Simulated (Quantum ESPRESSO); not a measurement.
# 1T-BiTeI, 1 layer: a series in the field along the normal, part 2 of 4

Wanted: a table for 1T-BiTeI, 1 layer against the field along the normal, and what can be fitted to it.

Quantum ESPRESSO 7.5; plane-wave DFT, PBE, GBRV ultrasoft pseudopotentials.

So far. Step 2 (Relaxing cell and ions of the reference):  The last row is no step: it is a fresh SCF in the final cell with a new plane-wave basis, +0 meV from the row before.

### Step 3. SCF with pw.x, 0 V/Å

The self-consistent run of this member.

Level of this step: plane-wave DFT, PBE, GBRV ultrasoft pseudopotentials (Quantum ESPRESSO 7.5).

Contents of m0.scf.in:

```
&control
  prefix = 'm0.scf'
  outdir = './out'
  pseudo_dir = './pseudo'
  calculation = 'scf'
  tprnfor = .true.
  tefield = .true.
  dipfield = .true.
/
&system
  ibrav = 0
  nat = 3
  ntyp = 3
  ecutwfc = 40
  ecutrho = 200
  occupations = 'smearing'
  smearing = 'fd'
  degauss = 0.002
  edir = 3
  emaxpos = 0.97
  eopreg = 0.04
  eamp = 0.0
  nbnd = 20
/
&electrons
  conv_thr = 1e-09
  mixing_beta = 0.4
  electron_maxstep = 120
  mixing_mode = 'plain'
/
ATOMIC_SPECIES
  I   126.9045  i_pbe_v1.uspp.F.UPF
  Bi  208.9804  bi_pbe_v1.uspp.F.UPF
  Te  127.6000  te_pbe_v1.uspp.F.UPF
CELL_PARAMETERS angstrom
  4.34045472100000 0.00000000000000 0.00000000000000
  -2.17022736100000 3.75894405200000 0.00000000000000
  0.00000000000000 0.00000000000000 20.22564813900000
ATOMIC_POSITIONS crystal
  I   0.666666666700 0.333333333300 0.403895661200
  Bi  0.000000000000 0.000000000000 0.507030508300
  Te  0.333333333300 0.666666666700 0.592645459100
K_POINTS automatic
  6 6 1 0 0 0
```

Started as:

```console
$ OMP_NUM_THREADS=1 mpirun -n 4 pw.x -nk 2 -in m0.scf.in > m0.scf.out
```

What it wrote:

```text
[banner, memory and clock lines left out]
Program PWSCF v.7.5 starts
[citation notice left out]

[...]
bravais-lattice index     =            0
     lattice parameter (alat)  =       8.2023  a.u.
     unit-cell volume          =    2226.8971 (a.u.)^3
     number of atoms/cell      =            3
     number of atomic types    =            3
     number of electrons       =        28.00
     number of Kohn-Sham states=           20
     kinetic-energy cutoff     =      40.0000  Ry
     charge density cutoff     =     200.0000  Ry
     scf convergence threshold =      1.0E-09
     mixing beta               =       0.4000
     number of iterations used =            8  plain     mixing
     Exchange-correlation= SLA  PW   PBE  PBE
                           (   1   4   3   4   0   0   0)

[...]
PseudoPot. # 1 for I  read from file:
     ./pseudo/i_pbe_v1.uspp.F.UPF
     Pseudo is Ultrasoft + core correction, Zval =  7.0
     Generated by new atomic code, or converted to UPF format
     Using radial grid of  893 points,  6 beta functions with:
                l(1) =   0
                l(2) =   0
                l(3) =   1
                l(4) =   1
                l(5) =   2
                l(6) =   2
     Q(r) pseudized with  8 coefficients,  rinner =    1.500   1.500   1.500
                                                       1.500   1.500

     PseudoPot. # 2 for Bi read from file:
     ./pseudo/bi_pbe_v1.uspp.F.UPF
     Pseudo is Ultrasoft + core correction, Zval = 15.0
     Generated by new atomic code, or converted to UPF format
     Using radial grid of  899 points,  6 beta functions with:
                l(1) =   0
                l(2) =   0
                l(3) =   1
                l(4) =   1
                l(5) =   2
                l(6) =   2
     Q(r) pseudized with  6 coefficients,  rinner =    1.000   1.000   1.000
                                                       1.000   1.000

     PseudoPot. # 3 for Te read from file:
     ./pseudo/te_pbe_v1.uspp.F.UPF
     Pseudo is Ultrasoft + core correction, Zval =  6.0
     Generated by new atomic code, or converted to UPF format
     Using radial grid of  891 points,  5 beta functions with:
                l(1) =   0
                l(2) =   0
                l(3) =   1
                l(4) =   1
                l(5) =   2
     Q(r) pseudized with  6 coefficients,  rinner =    1.800   1.800   1.800
                                                       1.800   1.800

     atomic species   valence    mass     pseudopotential
     I                 7.00   126.90450     I ( 1.00)
     Bi               15.00   208.98040     Bi( 1.00)
     Te                6.00   127.60000     Te( 1.00)

     No symmetry found

[...]
number of k points=    20  Fermi-Dirac smearing, width (Ry)=  0.0020
[...]
Dense  grid:   106433 G-vectors     FFT dimensions: (  40,  40, 180)

     Smooth grid:    76353 G-vectors     FFT dimensions: (  36,  36, 160)

     Check: negative core charge=   -0.000003

     Initial potential from superposition of free atoms

     starting charge      26.9996, renormalised to      28.0000

     negative rho (up, down):  4.656E-02 0.000E+00

     Adding external electric field

     Computed dipole along edir(3) :
        Dipole                0.2952 Ry au,          0.7503 Debye
        Dipole field          0.0017 Ry au,

        Potential amp.       -0.1222 Ry
        Total length         36.6921 bohr

     Starting wfcs are   17 randomized atomic wfcs +    3 random wfcs

     per-process dynamical memory:    57.8 Mb

     Self-consistent Calculation

     iteration #  1     ecut=    40.00 Ry     beta= 0.40
     Davidson diagonalization with overlap
     ethr =  1.00E-02,  avg # of iterations =  7.0

     negative rho (up, down):  4.453E-02 0.000E+00

     Adding external electric field

     Computed dipole along edir(3) :
        Dipole               -0.9844 Ry au,         -2.5022 Debye
        Dipole field         -0.0056 Ry au,

        Potential amp.        0.4077 Ry
        Total length         36.6921 bohr

     total energy              =    -277.34583815 Ry
     estimated scf accuracy    <       0.50635925 Ry

     iteration #  2     ecut=    40.00 Ry     beta= 0.40
[...]
negative rho (up, down):  4.483E-02 0.000E+00

[...]
Dipole                0.2023 Ry au,          0.5143 Debye
[...]
total energy              =    -277.17985802 Ry
     estimated scf accuracy    <       3.29718986 Ry

     iteration #  3     ecut=    40.00 Ry     beta= 0.40
[...]
negative rho (up, down):  4.466E-02 0.000E+00

[...]
Dipole                0.0474 Ry au,          0.1204 Debye
[...]
total energy              =    -277.49298959 Ry
     estimated scf accuracy    <       0.09777639 Ry

     iteration #  4     ecut=    40.00 Ry     beta= 0.40
[...]
negative rho (up, down):  4.476E-02 0.000E+00

[...]
Dipole                0.0717 Ry au,          0.1822 Debye
[...]
total energy              =    -277.50237575 Ry
     estimated scf accuracy    <       0.00292254 Ry

     iteration #  5     ecut=    40.00 Ry     beta= 0.40
[...]
negative rho (up, down):  4.501E-02 0.000E+00

[...]
Dipole                0.0658 Ry au,          0.1673 Debye
[...]
total energy              =    -277.50294985 Ry
     estimated scf accuracy    <       0.00075108 Ry

     iteration #  6     ecut=    40.00 Ry     beta= 0.40
[...]
negative rho (up, down):  4.507E-02 0.000E+00

[...]
Dipole                0.0640 Ry au,          0.1627 Debye
[...]
total energy              =    -277.50297348 Ry
     estimated scf accuracy    <       0.00007963 Ry

[...]
iteration #  9     ecut=    40.00 Ry     beta= 0.40
[...]
negative rho (up, down):  4.505E-02 0.000E+00

[...]
Dipole                0.0652 Ry au,          0.1658 Debye
[...]
total energy              =    -277.50299164 Ry
     estimated scf accuracy    <       0.00000008 Ry

     iteration # 10     ecut=    40.00 Ry     beta= 0.40
[...]
negative rho (up, down):  4.505E-02 0.000E+00

[...]
Dipole                0.0651 Ry au,          0.1656 Debye
[...]
total energy              =    -277.50299167 Ry
     estimated scf accuracy    <       0.00000001 Ry

     iteration # 11     ecut=    40.00 Ry     beta= 0.40
[...]
negative rho (up, down):  4.505E-02 0.000E+00

[...]
Dipole                0.0652 Ry au,          0.1657 Debye
[...]
total energy              =    -277.50299167 Ry
     estimated scf accuracy    <          4.0E-09 Ry

     iteration # 12     ecut=    40.00 Ry     beta= 0.40
[...]
negative rho (up, down):  4.505E-02 0.000E+00

[...]
Dipole                0.0651 Ry au,          0.1654 Debye
[...]
End of self-consistent calculation

          k = 0.0000 0.0000 0.0000 (  9503 PWs)   bands (ev):

   -24.4728 -24.4728 -24.4663 -24.4608 -24.4608 -14.5949 -13.2133 -10.0238
    -3.7328  -2.9454  -2.9454  -2.4055  -2.3089  -2.3089  -0.3105   0.3531
     0.3531   2.9543   3.3763   3.7924

          k = 0.0000 0.1925 0.0000 (  9536 PWs)   bands (ev):

   -24.4745 -24.4692 -24.4644 -24.4628 -24.4611 -14.3975 -13.0984 -10.2157
    -4.3004  -3.6688  -3.3673  -3.0610  -2.3669  -1.9790   0.0777   0.7210
     0.9139   3.2758   3.5706   4.0969

[...]
the Fermi energy is    -1.0137 ev

!    total energy              =    -277.50299167 Ry
     estimated scf accuracy    <          4.4E-10 Ry
     smearing contrib. (-TS)   =      -0.00000000 Ry
     internal energy E=F+TS    =    -277.50299167 Ry

     The total energy is F=E-TS. E is the sum of the following terms:
     one-electron contribution =    -677.37884525 Ry
     hartree contribution      =     344.60135931 Ry
     xc contribution           =    -127.41386935 Ry
     ewald contribution        =     182.68833972 Ry
     electric field correction =       0.00002390 Ry

     convergence has been achieved in  12 iterations

     negative rho (up, down):  4.505E-02 0.000E+00

     Forces acting on atoms (cartesian axes, Ry/au):

     atom    1 type  1   force =    -0.00000027   -0.00000020   -0.00349088
     atom    2 type  2   force =     0.00000060    0.00000040   -0.00030048
     atom    3 type  3   force =    -0.00000033   -0.00000020    0.00379135

     Total force =     0.005162     Total SCF correction =     0.000107

[...]
```

Run time: 26 s. Hardware: 4 MPI ranks of AMD EPYC 7B13 (Zen 3), shared host; peak memory 0.56 GiB; 1.7 min of CPU time.

This step gave:

- free energy: -3775.6205 eV
- Fermi energy: -1.014 eV
- dipole along the normal: 0.03444 e·Å
- valence top, on the run's zero: -1.979 eV
- conduction bottom, on the run's zero: -0.3105 eV
- gap by band count: 1.669 eV

### Step 4. Electrostatic potential, 0 V/Å

plot_num = 11 writes the bare and Hartree potential, from which vacuum levels or, in a crystal, the mean potential are read.

Contents of m0.pot.in:

```
&inputpp
  prefix = 'm0.scf'
  outdir = './out'
  filplot = 'm0.pot.dat'
  plot_num = 11
/
```

Started as:

```console
$ OMP_NUM_THREADS=1 mpirun -n 4 pp.x -in m0.pot.in > m0.pot.out
```

What it wrote:

```text
[banner, memory and clock lines left out]
Program POST-PROC v.7.5 starts

          URL

     ./out/m0.scf.save/

     IMPORTANT: XC functional enforced from input :
     Exchange-correlation= PBE
                           (   1   4   3   4   0   0   0)
     Any further DFT definition will be discarded
     Please, verify this is what you really want

     Check: negative core charge=   -0.000003

     negative rho (up, down):  4.505E-02 0.000E+00

     Adding external electric field

     Computed dipole along edir(3) :
        Dipole                0.0651 Ry au,          0.1654 Debye
        Dipole field          0.0004 Ry au,

        Potential amp.       -0.0269 Ry
        Total length         36.6921 bohr

     Calling punch_plot, plot_num =  11

     Adding external electric field

     Computed dipole along edir(3) :
        Dipole                0.0651 Ry au,          0.1654 Debye
        Dipole field          0.0004 Ry au,

        Potential amp.       -0.0269 Ry
        Total length         36.6921 bohr

     Writing data to file  m0.pot.dat
     Message from routine chdens:
     namelist plot not found or invalid, exiting
```

The job ended after 2.1 s (4 MPI ranks; peak memory 0.24 GiB; 7.5 s of CPU time).

Read from the output:

- slope of the potential above: 7.46e-5 eV/Å
- upper vacuum line continued to the top atoms, over the valence top: 5.585 eV
- slope of the potential below: -2.47e-5 eV/Å
- lower vacuum line continued to the bottom atoms, over the valence top: 5.967 eV
- vacuum level at the upper face over the valence top of the mesh: 5.585 eV
- vacuum level at the lower face over the valence top of the mesh: 5.967 eV

Electrostatic potential energy of an electron, with the sawtooth; zero at the highest filled level of the SCF mesh. Table of potential energy, planar mean by z:

```csv
z (Å),"potential energy, planar mean (eV)"
0,5.87
1,5.97
2,5.97
3,5.97
4,5.97
5,5.96
6,5.89
7,4.44
8,-8.58
9,-0.563
10,-9.62
11,-3.51
12,16.3
13,3.15
14,5.42
15,5.57
16,5.58
17,5.58
18,5.58
19,5.59
20,5.76
```

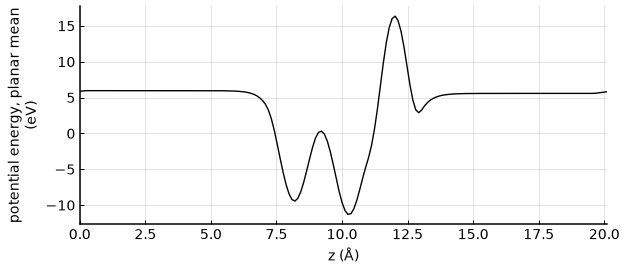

Potential energy, planar mean, plotted against z.

[end of part 2 of 4]

[Logs are printed without paths, hosts, clocks, repeated set-up lines and the standing remarks that a program may print on its own settings, such as how far it seeks lower states.]

[Hosts, paths, dates, database ids (printed as entryN), source tags and the programs' standing remarks are cut or masked in the printed files.]

[Maps of the electrostatic potential energy from the unnamed code leave out the sawtooth potential of an applied field or a dipole correction, so their vacuum need not be flat; planar profiles and work functions include it.]
